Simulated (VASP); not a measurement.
# PbO under strain, part 3 of 4

How do the gap and the pressure of PbO answer to a change of volume or shape? All runs use LDA. Left out of this account: 1 further run (self-consistent run: a reference on another mesh). The start is a cell from a database of measured crystal structures.

VASP 6.6.1; LDA; plane waves and PAW (Pb_d, O).

Still holding for the runs below: Spin-orbit coupling is off here; with elements this heavy it splits and shifts levels by tenths of an eV or more.

So far, least gap on mesh and path (eV): step 2 (bands, cell as listed) 1.81; step 3 (cell volume +4.0 %) 1.75; step 4 (cell volume +8.0 %) 1.70.

The database entry behind the starting cell differs from later determinations by our own check (old inner coordinates, kX units), so it need not match the best structure at ambient conditions.

### 5. Bands, sheared, principal strains -1.6, -0.2, +1.9 %

The cell is sheared at fixed volume, which lowers its symmetry.

Input file INCAR:

```
SYSTEM = PbO
PREC = Accurate
ENCUT = 520
EDIFF = 1E-06
NELM = 100
ISMEAR = -1
SIGMA = 0.05
LREAL = .FALSE.
ALGO = Normal
GGA = CA
NBANDS = 61
LORBIT = 11
LWAVE = .FALSE.
LCHARG = .FALSE.
KPAR = 8
```

Input file POSCAR:

```
PbO
1.0
    5.8698480000      0.0665060000     -0.0242710000
    0.0619790000      5.5375250000      0.0382370000
   -0.0195910000      0.0331190000      4.6961260000
Pb O
4 4
Direct
    0.2310000000      0.0140000000      0.2500000000
    0.7690000000      0.9860000000      0.7500000000
    0.2310000000      0.4860000000      0.7500000000
    0.7690000000      0.5140000000      0.2500000000
    0.8680000000      0.0820000000      0.2500000000
    0.1320000000      0.9180000000      0.7500000000
    0.8680000000      0.4180000000      0.7500000000
    0.1320000000      0.5820000000      0.2500000000
```

Input file KPOINTS:

```
Automatic mesh
0
Gamma
4 5 5
0 0 0
```

Input file KPOINTS_OPT:

```
Line mode
12
Line-mode
Reciprocal
  0.00000000   0.00000000  -0.50000000 X
  0.00000000   0.00000000   0.00000000 GAMMA

  0.00000000   0.00000000   0.00000000 GAMMA
  0.50000000   0.00000000   0.00000000 Y

  0.50000000   0.00000000  -0.50000000 L
  0.00000000   0.00000000   0.00000000 GAMMA

  0.00000000   0.00000000   0.00000000 GAMMA
 -0.50000000  -0.50000000   0.00000000 Z

 -0.50000000  -0.50000000  -0.50000000 N
  0.00000000   0.00000000   0.00000000 GAMMA

  0.00000000   0.00000000   0.00000000 GAMMA
  0.00000000  -0.50000000   0.00000000 M

  0.00000000  -0.50000000  -0.50000000 R
  0.00000000   0.00000000   0.00000000 GAMMA
```

Potentials, in the order of the species: Pb_d and O (LDA family, release 64).

Command:

```
mpirun -np 8 vasp_std
```

The program printed:

```text
[... set-up lines as in an earlier step ...]
 entering main loop
       N       E                     dE             d eps       ncg     rms          rms(c)
DAV:   1     0.110109199624E+04    0.11011E+04   -0.36552E+04  6248   0.159E+03
DAV:   2     0.137131520123E+03   -0.96396E+03   -0.89411E+03  6398   0.466E+02
DAV:   3    -0.432386481761E+02   -0.18037E+03   -0.16905E+03  7068   0.214E+02
DAV:   4    -0.565001793163E+02   -0.13262E+02   -0.13052E+02  7623   0.604E+01
DAV:   5    -0.569341454868E+02   -0.43397E+00   -0.43347E+00  7276   0.114E+01    0.166E+01
DAV:   6    -0.488141365036E+02    0.81200E+01   -0.21027E+01  9552   0.354E+01    0.801E+00
DAV:   7    -0.483244756458E+02    0.48966E+00   -0.45049E+00  7652   0.121E+01    0.345E+00
DAV:   8    -0.481897077887E+02    0.13477E+00   -0.10367E+00  7192   0.426E+00    0.795E-01
DAV:   9    -0.481747224196E+02    0.14985E-01   -0.34780E-02  9324   0.165E+00    0.305E-01
DAV:  10    -0.481758091678E+02   -0.10867E-02   -0.15774E-02  8144   0.796E-01    0.120E-01
DAV:  11    -0.481758685782E+02   -0.59410E-04   -0.90622E-04  8868   0.187E-01    0.333E-02
DAV:  12    -0.481758551671E+02    0.13411E-04   -0.17421E-04  9563   0.110E-01    0.463E-02
DAV:  13    -0.481758259553E+02    0.29212E-04   -0.62403E-05  8879   0.530E-02    0.153E-02
DAV:  14    -0.481758245718E+02    0.13836E-05   -0.16189E-05  7159   0.175E-02    0.331E-03
DAV:  15    -0.481758245958E+02   -0.24038E-07   -0.53572E-07  3846   0.623E-03
   1 F= -.48175825E+02 E0= -.48175825E+02  d E =-.476874E-08
 Start KPOINTS_OPT (optional k-point list driver)
k-point batch [1-51\84]
       N       E                     dE             ncg
DAV:   1     0.327245201311E+05   -0.17718E+05     6240
DAV:   2    -0.148722954602E+05   -0.47597E+05     6286
DAV:   3    -0.234959921695E+05   -0.86237E+04     7174
DAV:   4    -0.241470555717E+05   -0.65106E+03     7703
DAV:   5    -0.241687515612E+05   -0.21696E+02     7516
DAV:   6    -0.241699079274E+05   -0.11564E+01     7988
DAV:   7    -0.241699589744E+05   -0.51047E-01     8908
DAV:   8    -0.241699598369E+05   -0.86245E-03     8677
DAV:   9    -0.241699598461E+05   -0.92004E-05     5308
DAV:  10    -0.241699598471E+05   -0.10669E-05     4125
DAV:  11    -0.241699598475E+05   -0.39683E-06     3924
k-point batch [52-84\84]
       N       E                     dE             ncg
DAV:   1     0.400292849356E+05   -0.98218E+04     4031
DAV:   2     0.919169282357E+04   -0.30838E+05     4066
DAV:   3     0.356473174581E+04   -0.56270E+04     4603
DAV:   4     0.313698551547E+04   -0.42775E+03     5058
DAV:   5     0.312275719585E+04   -0.14228E+02     4932
DAV:   6     0.312201288364E+04   -0.74431E+00     5107
DAV:   7     0.312197498897E+04   -0.37895E-01     5828
DAV:   8     0.312197429756E+04   -0.69141E-03     5645
DAV:   9     0.312197429172E+04   -0.58389E-05     3516
DAV:  10     0.312197429105E+04   -0.67790E-06     2693
```

Run time: 54 s. Hardware: 8 MPI ranks of Intel Xeon 6975P-C (Granite Rapids), shared host; peak memory 5.4 GiB; 7.1 min of CPU time.

Parts of OUTCAR (step 5):

```text
   k-points           NKPTS =     51   k-points in BZ     NKDIM =     51   number of bands    NBANDS=     61

   ENCUT  =  520.0 eV  38.22 Ry    6.18 a.u.  10.91 10.30  8.73*2*pi/ulx,y,z

   NELECT =      80.0000    total number of electrons

 E-fermi :   5.4494

 k-point     1 :       0.0000    0.0000    0.0000
  band No.  band energies     occupation
    ...
     36       3.1119      2.00000
     37       3.1462      2.00000
     38       3.4296      2.00000
     39       4.1888      2.00000
     40       4.4946      2.00000
     41       7.9354      0.00000
     42       8.5148      0.00000
     43       8.9239      0.00000
     44       9.0886      0.00000
     45       9.4789      0.00000
    ...

  Total        0.3380254     -7.7487665     -4.6610153     -0.5175604     -0.5284055      0.2274493
  in kB        3.5486377    -81.3476230    -48.9319835     -5.4334210     -5.5472742      2.3877946
  external PRESSURE =     -42.2436563 kB  Pullay stress =       0.0000000 kB

 POSITION                                       TOTAL-FORCE (eV/Angst)
 -----------------------------------------------------------------------------------
      1.35190      0.10117      1.16896        -0.138879     -1.089337      0.016188
      4.56033      5.53598      3.54113         0.138879      1.089337     -0.016188
      1.37136      2.73144      3.53507        -0.161121      0.991471      0.021955
      4.54087      2.90571      1.17502         0.161121     -0.991471     -0.021955
      5.09521      0.52008      1.15610        -0.662610      0.475606     -0.000458
      0.81702      5.11707      3.55399         0.662610     -0.475606      0.000458
      5.10624      2.39725      3.51701        -0.512825     -0.346967     -0.051864
      0.80599      3.23990      1.19308         0.512825      0.346967      0.051864
 -----------------------------------------------------------------------------------
    total drift:                                0.000000      0.000000     -0.000000

  FREE ENERGIE OF THE ION-ELECTRON SYSTEM (eV)
  ---------------------------------------------------
  free  energy   TOTEN  =       -48.1758245958 eV

  energy  without entropy=      -48.1758245910  energy(sigma->0) =      -48.17582459

[... 1 part as in an earlier step ...]

[... 14 further parts left out ...]
```

The path and its labels are those of the sheared lattice, so a letter need not mean the same point as in the unstrained cell.

Numbers from this step:

```
irreducible k-points              : 51
symmetry operations               : 2
free energy (TOTEN)               : -48.18 eV
Fermi energy                      : 5.449 eV
pressure                          : -4.224 GPa
least gap on mesh and path        : 1.758 eV
least direct gap on mesh and path : 2.007 eV
valence top at k                  : 0.5, 0, 0
conduction bottom at k            : 0.5, -0.4, 0.4
least direct gap at k             : 0.5, -0.4, 0.4
```

The electronic bands at the labelled points (eV, zero at the valence-band top; v1 is the highest filled band, c1 the lowest empty one):

| point | v4 | v3 | v2 | v1 | c1 | c2 | c3 | c4 |
| --- | --- | --- | --- | --- | --- | --- | --- | --- |
| X | -0.72 | -0.70 | -0.21 | -0.13 | 4.01 | 4.05 | 4.58 | 4.62 |
| Γ | -1.39 | -1.11 | -0.35 | -0.04 | 3.40 | 3.98 | 4.39 | 4.55 |
| Y | -1.15 | -0.72 | -0.59 | 0.00 | 2.58 | 2.88 | 3.38 | 4.96 |
| jump to L | -0.52 | -0.48 | -0.45 | -0.39 | 3.12 | 3.13 | 3.38 | 3.40 |
| Γ | -1.39 | -1.11 | -0.35 | -0.04 | 3.40 | 3.98 | 4.39 | 4.55 |
| Z | -0.61 | -0.51 | -0.48 | -0.43 | 2.90 | 3.03 | 3.75 | 3.79 |
| jump to N | -0.62 | -0.60 | -0.55 | -0.48 | 2.30 | 2.32 | 2.41 | 2.44 |
| Γ | -1.39 | -1.11 | -0.35 | -0.04 | 3.40 | 3.98 | 4.39 | 4.55 |
| M | -0.78 | -0.76 | -0.11 | -0.09 | 3.45 | 3.51 | 4.73 | 4.81 |
| jump to R | -0.70 | -0.64 | -0.62 | -0.62 | 3.11 | 3.11 | 3.18 | 3.18 |
| Γ | -1.39 | -1.11 | -0.35 | -0.04 | 3.40 | 3.98 | 4.39 | 4.55 |

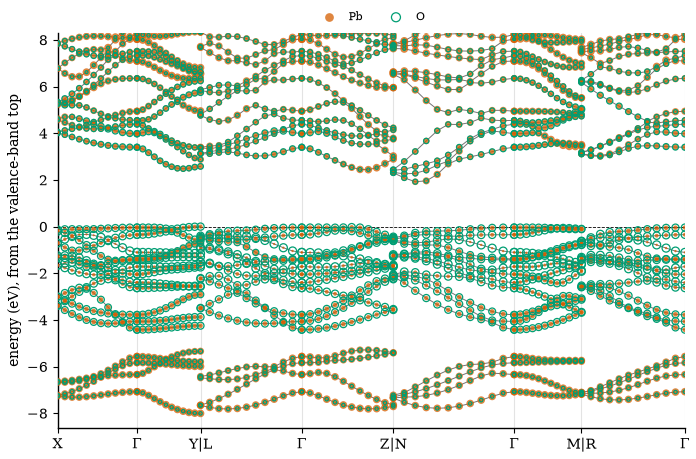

Electronic bands along the path; dots are coloured as in the legend, and their area grows with the weight.

Force by atom:

| atom | x (eV/Å) | y (eV/Å) | z (eV/Å) | size |
| --- | --- | --- | --- | --- |
| Pb1 | -0.14 | -1.09 | 0.02 | 1.10 |
| Pb2 | 0.14 | 1.09 | -0.02 | 1.10 |
| Pb3 | -0.16 | 0.99 | 0.02 | 1.00 |
| Pb4 | 0.16 | -0.99 | -0.02 | 1.00 |
| O5 | -0.66 | 0.48 | 0.00 | 0.82 |
| O6 | 0.66 | -0.48 | 0.00 | 0.82 |
| O7 | -0.51 | -0.35 | -0.05 | 0.62 |
| O8 | 0.51 | 0.35 | 0.05 | 0.62 |

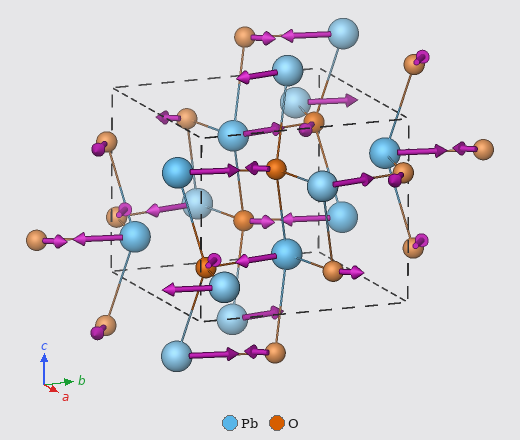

Force as arrows, the longest 1.10 eV/Å. Some periodic images of atoms are drawn too.

The gap is 1.76 eV, indirect. The path differs from that of the listed cell and a band edge lies off the zone's corner points, so the two gaps may rest on unlike samples; on the common mesh the gap moves by -0.06 eV. The pressure is -4.22 GPa, and the symmetry operations fall from 8 to 2.

### 6. Bands, volume times 0.96

The cell is compressed evenly, with fractional positions held.

INCAR is that of step 5.

POSCAR, as its differences from that of step 5:

```diff
@@ -2,5 +2,5 @@
 1.0
-    5.8698480000      0.0665060000     -0.0242710000
-    0.0619790000      5.5375250000      0.0382370000
-   -0.0195910000      0.0331190000      4.6961260000
+    5.7965848595      0.0000000000      0.0000000000
+    0.0000000000      5.4019909276      0.0000000000
+    0.0000000000      0.0000000000      4.6788975474
 Pb O
```

KPOINTS is that of step 5.

Input file KPOINTS_OPT:

```
Line mode
12
Line-mode
Reciprocal
  0.00000000   0.00000000   0.00000000 GAMMA
  0.00000000   0.00000000  -0.50000000 X

  0.00000000   0.00000000  -0.50000000 X
  0.00000000  -0.50000000  -0.50000000 S

  0.00000000  -0.50000000  -0.50000000 S
  0.00000000  -0.50000000   0.00000000 Y

  0.00000000  -0.50000000   0.00000000 Y
  0.00000000   0.00000000   0.00000000 GAMMA

  0.00000000   0.00000000   0.00000000 GAMMA
 -0.50000000   0.00000000   0.00000000 Z

 -0.50000000   0.00000000   0.00000000 Z
 -0.50000000   0.00000000  -0.50000000 U

 -0.50000000   0.00000000  -0.50000000 U
 -0.50000000  -0.50000000  -0.50000000 R

 -0.50000000  -0.50000000  -0.50000000 R
 -0.50000000  -0.50000000   0.00000000 T

 -0.50000000  -0.50000000   0.00000000 T
 -0.50000000   0.00000000   0.00000000 Z

  0.00000000  -0.50000000   0.00000000 Y
 -0.50000000  -0.50000000   0.00000000 T

 -0.50000000   0.00000000  -0.50000000 U
  0.00000000   0.00000000  -0.50000000 X

  0.00000000  -0.50000000  -0.50000000 S
 -0.50000000  -0.50000000  -0.50000000 R
```

Command:

```
mpirun -np 8 vasp_std
```

The program printed:

```text
[... set-up lines as in an earlier step ...]
 entering main loop
       N       E                     dE             d eps       ncg     rms          rms(c)
DAV:   1     0.111281800316E+04    0.11128E+04   -0.36245E+04  3310   0.161E+03
DAV:   2     0.139215332586E+03   -0.97360E+03   -0.90025E+03  3390   0.473E+02
DAV:   3    -0.432195603702E+02   -0.18243E+03   -0.17132E+03  3738   0.216E+02
DAV:   4    -0.564098086056E+02   -0.13190E+02   -0.12987E+02  4092   0.608E+01
DAV:   5    -0.568416281311E+02   -0.43182E+00   -0.43138E+00  3866   0.114E+01    0.165E+01
DAV:   6    -0.488260406701E+02    0.80156E+01   -0.20106E+01  5031   0.358E+01    0.745E+00
DAV:   7    -0.484592298259E+02    0.36681E+00   -0.43471E+00  4061   0.115E+01    0.342E+00
DAV:   8    -0.483385864353E+02    0.12064E+00   -0.94484E-01  3860   0.413E+00    0.842E-01
DAV:   9    -0.483197944831E+02    0.18792E-01   -0.33148E-02  4884   0.177E+00    0.262E-01
DAV:  10    -0.483215246592E+02   -0.17302E-02   -0.14578E-02  4314   0.864E-01    0.125E-01
DAV:  11    -0.483211289809E+02    0.39568E-03   -0.13636E-03  5716   0.379E-01    0.614E-02
DAV:  12    -0.483211062086E+02    0.22772E-04   -0.36186E-04  4509   0.132E-01    0.375E-02
DAV:  13    -0.483210927881E+02    0.13421E-04   -0.69537E-05  4180   0.405E-02    0.928E-03
DAV:  14    -0.483210924197E+02    0.36841E-06   -0.19630E-06  2969   0.804E-03
   1 F= -.48321092E+02 E0= -.48321092E+02  d E =-.244547E-08
 Start KPOINTS_OPT (optional k-point list driver)
k-point batch [1-27\144]
       N       E                     dE             ncg
DAV:   1     0.184554083606E+05   -0.22661E+05     3310
DAV:   2    -0.694496316811E+04   -0.25400E+05     3326
DAV:   3    -0.116158584364E+05   -0.46709E+04     3899
DAV:   4    -0.119533265451E+05   -0.33747E+03     4092
DAV:   5    -0.119640558136E+05   -0.10729E+02     4020
DAV:   6    -0.119646142490E+05   -0.55844E+00     4192
DAV:   7    -0.119646456974E+05   -0.31448E-01     4868
DAV:   8    -0.119646461024E+05   -0.40495E-03     4587
DAV:   9    -0.119646461069E+05   -0.45796E-05     2820
DAV:  10    -0.119646461075E+05   -0.54384E-06     2319
[...]
k-point batch [136-144\144]
       N       E                     dE             ncg
DAV:   1     0.415977318983E+05   -0.14845E+05     1098
DAV:   2     0.331543522953E+05   -0.84434E+04     1106
DAV:   3     0.316238108855E+05   -0.15305E+04     1248
DAV:   4     0.315071536058E+05   -0.11666E+03     1396
DAV:   5     0.315035132838E+05   -0.36403E+01     1306
DAV:   6     0.315033187427E+05   -0.19454E+00     1397
DAV:   7     0.315033085745E+05   -0.10168E-01     1581
DAV:   8     0.315033085070E+05   -0.67512E-04     1510
DAV:   9     0.315033085055E+05   -0.15033E-05     1018
DAV:  10     0.315033085053E+05   -0.14412E-06      724
```

Run time: 60 s. Hardware: 8 MPI ranks; peak memory 3.7 GiB; 7.9 min of CPU time.

Parts of OUTCAR (step 6):

```text
   ENCUT  =  520.0 eV  38.22 Ry    6.18 a.u.  10.78 10.04  8.70*2*pi/ulx,y,z

   NELECT =      80.0000    total number of electrons

 E-fermi :   5.9143

 k-point     1 :       0.0000    0.0000    0.0000
  band No.  band energies     occupation
    ...
     36       3.3768      2.00000
     37       3.4876      2.00000
     38       3.7697      2.00000
     39       4.5393      2.00000
     40       4.9486      2.00000
     41       8.5356      0.00000
     42       9.1010      0.00000
     43       9.3666      0.00000
     44       9.7627      0.00000
     45       9.9192      0.00000
    ...

  Total        4.3542044     -4.9065439     -2.0967750      0.0000000      0.0000000      0.0000000
  in kB       47.6156607    -53.6558019    -22.9294076      0.0000000      0.0000000      0.0000000
  external PRESSURE =      -9.6565162 kB  Pullay stress =       0.0000000 kB

 POSITION                                       TOTAL-FORCE (eV/Angst)
 -----------------------------------------------------------------------------------
      1.33901      0.07563      1.16972         0.390530     -0.933285     -0.000000
      4.45757      5.32636      3.50917        -0.390530      0.933285      0.000000
      1.33901      2.62537      3.50917         0.390530      0.933285     -0.000000
      4.45757      2.77662      1.16972        -0.390530     -0.933285     -0.000000
      5.03144      0.44296      1.16972        -0.808978      0.391904     -0.000000
      0.76515      4.95903      3.50917         0.808978     -0.391904     -0.000000
      5.03144      2.25803      3.50917        -0.808978     -0.391904      0.000000
      0.76515      3.14396      1.16972         0.808978      0.391904      0.000000
 -----------------------------------------------------------------------------------
    total drift:                               -0.000000      0.000000     -0.000000

  FREE ENERGIE OF THE ION-ELECTRON SYSTEM (eV)
  ---------------------------------------------------
  free  energy   TOTEN  =       -48.3210924197 eV

  energy  without entropy=      -48.3210924172  energy(sigma->0) =      -48.32109242

[... 4 parts as in an earlier step ...]

[... 12 further parts left out ...]
```

This step gave:

| Item | Value |
| --- | --- |
| SCF cycles | 14 |
| irreducible k-points | 27 |
| symmetry operations | 8 |
| free energy (TOTEN) | -48.32 eV |
| Fermi energy | 5.914 eV |
| pressure | -0.9657 GPa |
| least gap on mesh and path | 1.864 eV |
| least direct gap on mesh and path | 2.164 eV |
| valence top at k | 0, -0.1364, 0 |
| conduction bottom at k | 0.5, 0.4, 0.4 |
| least direct gap at k | 0.5, 0.4, 0.4 |

The electronic bands at the labelled points (eV, zero at the valence-band top; v1 is the highest filled band, c1 the lowest empty one):

| point | v4 | v3 | v2 | v1 | c1 | c2 | c3 | c4 |
| --- | --- | --- | --- | --- | --- | --- | --- | --- |
| Γ | -1.46 | -1.18 | -0.41 | 0.00 | 3.58 | 4.15 | 4.42 | 4.81 |
| X | -0.78 | -0.78 | -0.17 | -0.17 | 4.21 | 4.21 | 4.82 | 4.82 |
| S | -0.70 | -0.70 | -0.70 | -0.70 | 3.28 | 3.28 | 3.28 | 3.28 |
| Y | -0.81 | -0.81 | -0.09 | -0.09 | 3.74 | 3.74 | 4.79 | 4.79 |
| Γ | -1.46 | -1.18 | -0.41 | 0.00 | 3.58 | 4.15 | 4.42 | 4.81 |
| Z | -1.23 | -0.63 | -0.63 | -0.01 | 2.75 | 2.99 | 3.33 | 5.19 |
| U | -0.51 | -0.51 | -0.46 | -0.46 | 3.29 | 3.29 | 3.52 | 3.52 |
| R | -0.59 | -0.59 | -0.59 | -0.59 | 2.49 | 2.49 | 2.49 | 2.49 |
| T | -0.61 | -0.61 | -0.43 | -0.43 | 3.21 | 3.21 | 3.92 | 3.92 |
| Z | -1.23 | -0.63 | -0.63 | -0.01 | 2.75 | 2.99 | 3.33 | 5.19 |
| jump to Y | -0.81 | -0.81 | -0.09 | -0.09 | 3.74 | 3.74 | 4.79 | 4.79 |
| T | -0.61 | -0.61 | -0.43 | -0.43 | 3.21 | 3.21 | 3.92 | 3.92 |
| jump to U | -0.51 | -0.51 | -0.46 | -0.46 | 3.29 | 3.29 | 3.52 | 3.52 |
| X | -0.78 | -0.78 | -0.17 | -0.17 | 4.21 | 4.21 | 4.82 | 4.82 |
| jump to S | -0.70 | -0.70 | -0.70 | -0.70 | 3.28 | 3.28 | 3.28 | 3.28 |
| R | -0.59 | -0.59 | -0.59 | -0.59 | 2.49 | 2.49 | 2.49 | 2.49 |

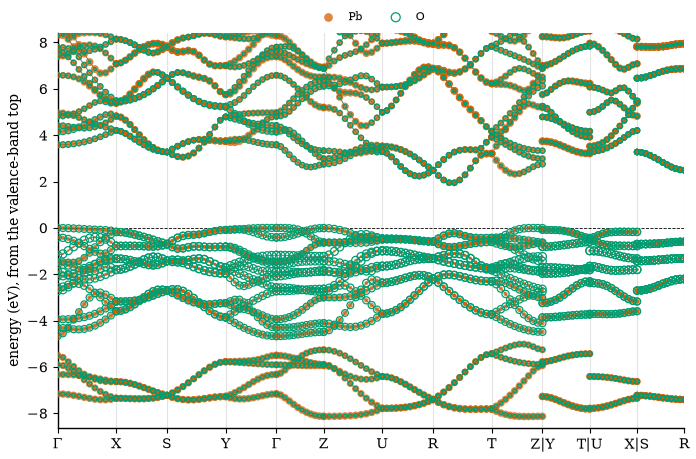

Electronic bands along the path; dots are coloured as in the legend, and their area grows with the weight.

Force by atom:

| atom | x (eV/Å) | y (eV/Å) | z (eV/Å) | size |
| --- | --- | --- | --- | --- |
| Pb1 | 0.39 | -0.93 | 0.00 | 1.01 |
| Pb2 | -0.39 | 0.93 | 0.00 | 1.01 |
| Pb3 | 0.39 | 0.93 | 0.00 | 1.01 |
| Pb4 | -0.39 | -0.93 | 0.00 | 1.01 |
| O5 | -0.81 | 0.39 | 0.00 | 0.90 |
| O6 | 0.81 | -0.39 | 0.00 | 0.90 |
| O7 | -0.81 | -0.39 | 0.00 | 0.90 |
| O8 | 0.81 | 0.39 | 0.00 | 0.90 |

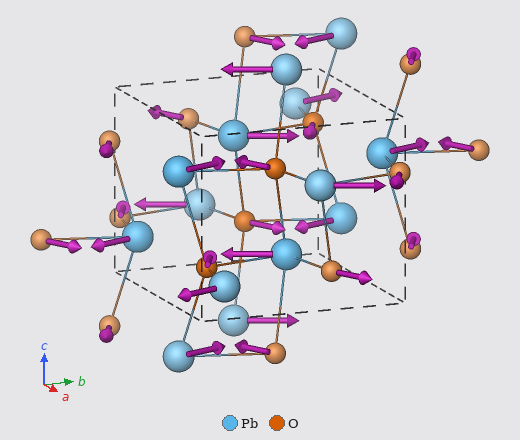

Force as arrows, the longest 1.01 eV/Å. Some periodic images of atoms are drawn too.

The gap is 1.86 eV, indirect. That is +0.05 eV from the cell as listed. The pressure is -0.97 GPa.

[end of part 3 of 4]

[Lines on the potential files, build, host, timing and source positions are cut from VASP's logs without a mark.]

[Logs are printed without paths, hosts, clocks, repeated set-up lines and the standing remarks that a program may print on its own settings, such as how far it seeks lower states.]

[Hosts, paths, dates, database ids (printed as entryN), source tags and the programs' standing remarks are cut or masked in the printed files.]

[A measured line is paired with the nearest computed mode of its activity, which favours agreement.]

[In band tables of VASP the shares of atoms and orbitals are scaled to a sum of 1 inside the atoms' spheres.]
